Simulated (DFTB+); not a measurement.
**CH$_{6}$Cl$_{2}$Ge$_{2}$: single-point calculation**

- system: CH$_{6}$Cl$_{2}$Ge$_{2}$
- method: GFN2-xTB, R-SCC, dispersion built in (DFTB+ 25.1)

The geometry: force field.

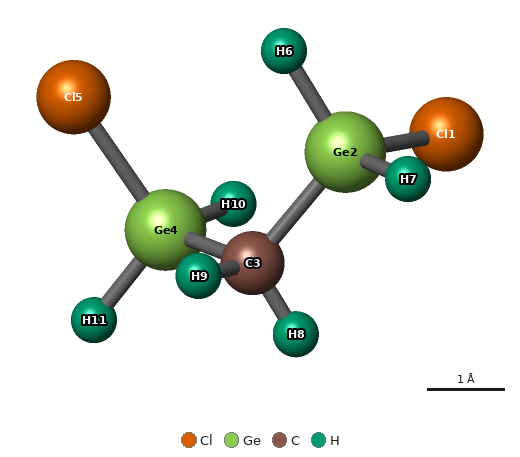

The input geometry (ball-and-stick view, seen at a tilt; atoms are numbered from 1 in the order of the input). Sticks mark near contacts.

Summary:

| quantity | value |
| --- | --- |
| outcome | converged |
| Mermin free energy | −18.227081 hartree |
| basis functions | 46 |
| HOMO | −11.54 eV |
| LUMO | −4.75 eV |
| dipole moment | 2.26 D |
| hardware | 1 thread of Intel Xeon (Sapphire Rapids), 32 GiB of memory available, shared host |
| peak memory | 0.071 GiB |

Settings noted for this run: scf_conv.

The input (dftb_in.hsd):
```
Geometry = GenFormat {
  <<< "geo.gen"
}
Hamiltonian = xTB {
  Method = "GFN2-xTB"
  Charge = 0
  SCCTolerance = 1e-07
}
Options {
  WriteResultsTag = Yes
}
ParserOptions {
  ParserVersion = 14
}
```

File geo.gen:
```
11 C
Cl Ge C H
   1  1     -1.431600      0.919800     -2.193100
   2  2      0.369200      1.105000     -1.094100
   3  3      0.674600     -0.561200     -0.167600
   4  2     -0.626200     -0.866600      1.148300
   5  1     -0.673100      0.681300      2.630200
   6  4      0.277200      2.283900     -0.071300
   7  4      1.566500      1.385200     -2.071500
   8  4      0.765400     -1.380600     -0.890400
   9  4      1.689200     -0.487000      0.408700
  10  4     -2.073600     -0.891100      0.461400
  11  4     -0.472200     -2.245600      1.859900
```

Launched with:
```bash
dftb+ > output.log
```

The program's output:
```
|  DFTB+ development version (commit: a23bfb2)

Reading input file 'dftb_in.hsd'
Parser version: 14

--------------------------------------------------------------------------------

Processed input in HSD format written to 'dftb_pin.hsd'

Starting initialization...
--------------------------------------------------------------------------------
OpenMP threads:              1
Chosen random seed:          117243777
Current stacksize:           unlimited
Mode:                        Static calculation
Self consistent charges:     Yes
SCC-tolerance:                 0.100000E-06
Max. scc iterations:                    100
Shell resolved Hubbard:      Yes
Spin polarisation:           No
Nr. of up electrons:            16.000000
Nr. of down electrons:          16.000000
Periodic boundaries:         No
Electronic solver:           Relatively robust
Mixer:                       Broyden mixer
Mixing parameter:                  0.200000
Nr. of chrg. vec. in memory:            100
Max. SCC-cycles:                        100
tblite library version:      0.3.0
-> parametrization:          GFN2-xTB
-> repulsion:                Yes
-> dispersion:               Yes
-> halogen bonding:          No
-> electrostatics:           Yes
   -> isotropic:             Yes
   -> anisotropic:           Yes
   -> third-order:           Yes
Electronic temperature:              0.950045E-03 H      0.258520E-01 eV
Initial charges:             Set automatically (system chrg:   0.000E+00)
Included shells:            Cl:  s, p, d
                            Ge:  s, p, d
                             C:  s, p
                             H:  s
Extra options:
                             Mulliken analysis

--------------------------------------------------------------------------------

***  Geometry step: 0

 iSCC Total electronic   Diff electronic      SCC error
    1   -0.18256631E+02    0.00000000E+00    0.13227058E+01
    2   -0.18287417E+02   -0.18256631E+02    0.98589383E+00
    3   -0.18287367E+02   -0.30785984E-01    0.59231888E+00
    4   -0.18280351E+02    0.50180607E-04    0.16350664E+00
    5   -0.18282691E+02    0.70166891E-02    0.65669682E-01
    6   -0.18282943E+02   -0.23405668E-02    0.14400464E-01
    7   -0.18283092E+02   -0.25150998E-03    0.11558315E-01
    8   -0.18283276E+02   -0.14963156E-03    0.78633833E-02
    9   -0.18283326E+02   -0.18327821E-03    0.58935293E-02
   10   -0.18283361E+02   -0.50774768E-04    0.25238065E-02
   11   -0.18283357E+02   -0.34838910E-04    0.15726585E-02
   12   -0.18283362E+02    0.39914192E-05    0.46998049E-03
   13   -0.18283367E+02   -0.49595190E-05    0.11717095E-03
   14   -0.18283368E+02   -0.48550655E-05    0.83109467E-04
   15   -0.18283368E+02   -0.80690031E-06    0.43044997E-04
   16   -0.18283368E+02   -0.32434453E-06    0.27867371E-04
   17   -0.18283368E+02    0.27333073E-07    0.21215387E-04
   18   -0.18283368E+02    0.53762864E-07    0.28179975E-05
   19   -0.18283368E+02    0.86430976E-07    0.16419411E-05
   20   -0.18283368E+02    0.45906415E-07    0.14288369E-05
   21   -0.18283368E+02   -0.50996718E-09    0.23942908E-06
   22   -0.18283368E+02    0.42312003E-08    0.56712330E-07

Total Energy:                      -18.2270807870 H         -495.9841 eV
Extrapolated to 0K:                -18.2270807870 H         -495.9841 eV
Total Mermin free energy:          -18.2270807870 H         -495.9841 eV
Force related energy:              -18.2270807870 H         -495.9841 eV

--------------------------------------------------------------------------------
--------------------------------------------------------------------------------
SCC                                    +       0.03 ( 90.5%)       0.05 ( 96.4%)
--------------------------------------------------------------------------------
Missing                                +       0.00 (  9.5%)       0.00 (  3.6%)
Total                                  =       0.03 (100.0%)       0.05 (100.0%)
--------------------------------------------------------------------------------
```

File detailed.out:
```
Fermi distribution function

Calculation with static geometry

********************************************************************************
 iSCC Total electronic   Diff electronic      SCC error
   22   -0.18283368E+02    0.42312003E-08    0.56712330E-07
********************************************************************************

 Total charge:    -0.00000000

 Atomic gross charges (e)
 Atom           Charge
    1      -0.14291038
    2       0.20342124
    3      -0.13601298
    4       0.20908661
    5      -0.16177690
    6      -0.00399396
    7      -0.02072711
    8       0.05978258
    9       0.04751059
   10      -0.03416154
   11      -0.02021814

Nr. of electrons (up):     32.00000000
Atom populations (up)
 Atom       Population
    1       7.14291038
    2       3.79657876
    3       4.13601298
    4       3.79091339
    5       7.16177690
    6       1.00399396
    7       1.02072711
    8       0.94021742
    9       0.95248941
   10       1.03416154
   11       1.02021814

l-shell populations (up)
 Atom Sh.   l       Population
    1   1   0       1.94453173
    1   2   1       5.19715441
    1   3   2       0.00122423
    2   1   0       1.60248138
    2   2   1       1.81804471
    2   3   2       0.37605267
    3   1   0       1.08898751
    3   2   1       3.04702547
    4   1   0       1.60088396
    4   2   1       1.81017509
    4   3   2       0.37985433
    5   1   0       1.94587199
    5   2   1       5.21430317
    5   3   2       0.00160174
    6   1   0       1.00399396
    7   1   0       1.02072711
    8   1   0       0.94021742
    9   1   0       0.95248941
   10   1   0       1.03416154
   11   1   0       1.02021814

Orbital populations (up)
 Atom Sh.   l   m       Population  Label
    1   1   0   0       1.94453173  s
    1   2   1  -1       1.87364593  p_y
    1   2   1   0       1.76603736  p_z
    1   2   1   1       1.55747112  p_x
    1   3   2  -2       0.00006585  d_xy
    1   3   2  -1       0.00077702  d_yz
    1   3   2   0      -0.00007692  d_z2
    1   3   2   1       0.00052083  d_xz
    1   3   2   2      -0.00006254  d_x2-y2
    2   1   0   0       1.60248138  s
    2   2   1  -1       0.68032368  p_y
    2   2   1   0       0.61209626  p_z
    2   2   1   1       0.52562478  p_x
    2   3   2  -2       0.05017070  d_xy
    2   3   2  -1       0.09797766  d_yz
    2   3   2   0       0.07112815  d_z2
    2   3   2   1       0.09040274  d_xz
    2   3   2   2       0.06637342  d_x2-y2
    3   1   0   0       1.08898751  s
    3   2   1  -1       1.03231057  p_y
    3   2   1   0       1.00596396  p_z
    3   2   1   1       1.00875093  p_x
    4   1   0   0       1.60088396  s
    4   2   1  -1       0.55961119  p_y
    4   2   1   0       0.56891368  p_z
    4   2   1   1       0.68165022  p_x
    4   3   2  -2       0.07673060  d_xy
    4   3   2  -1       0.07956498  d_yz
    4   3   2   0       0.06518488  d_z2
    4   3   2   1       0.12071871  d_xz
    4   3   2   2       0.03765515  d_x2-y2
    5   1   0   0       1.94587199  s
    5   2   1  -1       1.64751101  p_y
    5   2   1   0       1.68519338  p_z
    5   2   1   1       1.88159879  p_x
    5   3   2  -2       0.00021402  d_xy
    5   3   2  -1       0.00008328  d_yz
    5   3   2   0       0.00093187  d_z2
    5   3   2   1       0.00018909  d_xz
    5   3   2   2       0.00018347  d_x2-y2
    6   1   0   0       1.00399396  s
    7   1   0   0       1.02072711  s
    8   1   0   0       0.94021742  s
    9   1   0   0       0.95248941  s
   10   1   0   0       1.03416154  s
   11   1   0   0       1.02021814  s

Fermi level:                        -0.2991798613 H           -8.1411 eV
Band energy:                       -18.0144115351 H         -490.1971 eV
TS:                                  0.0000000000 H            0.0000 eV
Band free energy (E-TS):           -18.0144115351 H         -490.1971 eV
Extrapolated E(0K):                -18.0144115351 H         -490.1971 eV
Input / Output electrons (q):     32.0000000000     32.0000000000

Energy H0:                         -18.2848146304 H         -497.5551 eV
Energy SCC:                          0.0014467530 H            0.0394 eV
Total Electronic energy:           -18.2833678774 H         -497.5158 eV
Repulsive energy:                    0.0658913792 H            1.7930 eV
Total energy:                      -18.2270807870 H         -495.9841 eV
Extrapolated to 0:                 -18.2270807870 H         -495.9841 eV
Total Mermin free energy:          -18.2270807870 H         -495.9841 eV
Force related energy:              -18.2270807870 H         -495.9841 eV

Non-constrained calculation

SCC converged

Dipole moment:    0.75557906   -0.42364785   -0.19825201 au
Dipole moment:    1.92049057   -1.07680551   -0.50390637 Debye
```

File band.out:
```
 KPT            1  SPIN            1  KWEIGHT    1.0000000000000000
     1    -28.7528  2.00000
     2    -28.6712  2.00000
     3    -17.9601  2.00000
     4    -17.6272  2.00000
     5    -15.7789  2.00000
     6    -13.8359  2.00000
     7    -13.0637  2.00000
     8    -12.7360  2.00000
     9    -12.6680  2.00000
    10    -12.5209  2.00000
    11    -12.3479  2.00000
    12    -12.2877  2.00000
    13    -11.8629  2.00000
    14    -11.8301  2.00000
    15    -11.6183  2.00000
    16    -11.5370  2.00000
    17     -4.7452  0.00000
    18     -4.2099  0.00000
    19     -3.4733  0.00000
    20     -3.1735  0.00000
    21     -2.6839  0.00000
    22     -2.5637  0.00000
    23     -1.5428  0.00000
    24     -0.9757  0.00000
    25      0.4037  0.00000
    26      0.4174  0.00000
    27      0.4622  0.00000
    28      0.5011  0.00000
    29      0.5301  0.00000
    30      0.5668  0.00000
    31      0.6144  0.00000
    32      0.9538  0.00000
    33      1.1602  0.00000
    34      1.2536  0.00000
    35      1.5688  0.00000
    36      2.3935  0.00000
    37      3.2340  0.00000
    38      3.4189  0.00000
    39      3.8701  0.00000
    40      4.4675  0.00000
    41     19.7358  0.00000
    42     26.1746  0.00000
    43     28.5294  0.00000
    44     28.8244  0.00000
    45     30.6326  0.00000
    46     38.8095  0.00000
```

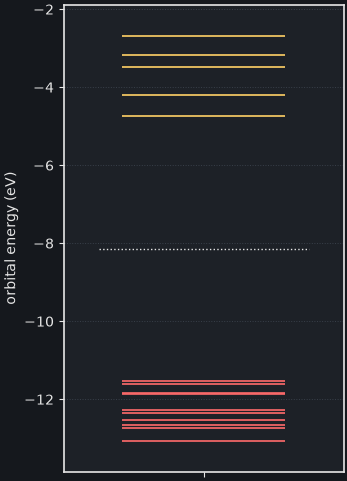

Orbital energies near the frontier; the dotted line parts filled from empty levels, and levels within 0.02 eV of each other stand side by side. Highest filled −11.54 eV, lowest empty −4.75 eV, 6.79 eV apart.

Timing: the DFTB+ run behind this (11 atoms in its input) took 0.1 s on one thread of Intel Xeon Platinum 8488C (Sapphire Rapids). The machine was shared with other jobs, which can slow a run.
